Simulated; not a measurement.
# ClH7OSi2: the cost of one run

Program: an electronic-structure code. Level of theory: RKS PBE0/def2-SVP. These are calculated values, not measurements.

## 1. The structure to begin with

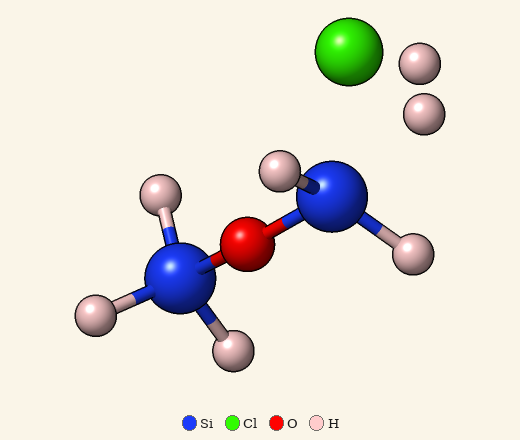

The starting structure, seen from a free direction (silicon blue, chlorine green, oxygen red, hydrogen pink).

As a file:

```xyz
11

Si   -0.5656    0.8631   -0.4559
Cl    1.7658    1.5796    0.0333
O    -0.3612   -0.6934   -0.0748
Si    0.1420   -2.0684    0.6613
H    -0.7105    0.7443   -1.8896
H    -1.3400    1.3671    0.6568
H     0.6238    2.7619   -0.5953
H    -0.3180    2.6857   -0.8397
H     1.5965   -2.0134    0.7635
H    -0.5042   -2.1029    1.9732
H    -0.3285   -3.1234   -0.2327
```

## 2. A restrained relaxation towards end A

Springs on the bonds that form and break draw the guess towards this end; the thresholds are loose.

File input.yaml:

```yaml
crystal:
  periodic: [false, false, false]
  atoms:
    - { symbol: Si, position_ang: [-0.5656, 0.8631, -0.4559] }
    - { symbol: Cl, position_ang: [1.7658, 1.5796, 0.0333] }
    - { symbol: O, position_ang: [-0.3612, -0.6934, -0.0748] }
    - { symbol: Si, position_ang: [0.142, -2.0684, 0.6613] }
    - { symbol: H, position_ang: [-0.7105, 0.7443, -1.8896] }
    - { symbol: H, position_ang: [-1.34, 1.3671, 0.6568] }
    - { symbol: H, position_ang: [0.6238, 2.7619, -0.5953] }
    - { symbol: H, position_ang: [-0.318, 2.6857, -0.8397] }
    - { symbol: H, position_ang: [1.5965, -2.0134, 0.7635] }
    - { symbol: H, position_ang: [-0.5042, -2.1029, 1.9732] }
    - { symbol: H, position_ang: [-0.3285, -3.1234, -0.2327] }
basis:
  gaussian: { orbitals: def2-SVP }
hamiltonian:
  xc: pbe0
relax:
  f_tol: 0.15
  max_steps: 25
  restrain:
    - { distance: [0, 7], at: 2.72, k: 30.0 }
    - { distance: [6, 1], at: 2.63, k: 30.0 }
    - { distance: [0, 1], at: 2.13, k: 30.0 }
    - { distance: [6, 7], at: 0.62, k: 30.0 }
output:
  orbitals: {}
```

Launch:

```sh
dft run input.yaml --threads 2 --pin off --max-ram 3072MiB --backend cpu --events-out ev --progress --plain --runs-dir out
```

Q: Estimate wall time and peak memory on 2 threads of Intel Xeon at 2.70GHz, shared host.

About 28 s, with a peak of 0.24 GiB.
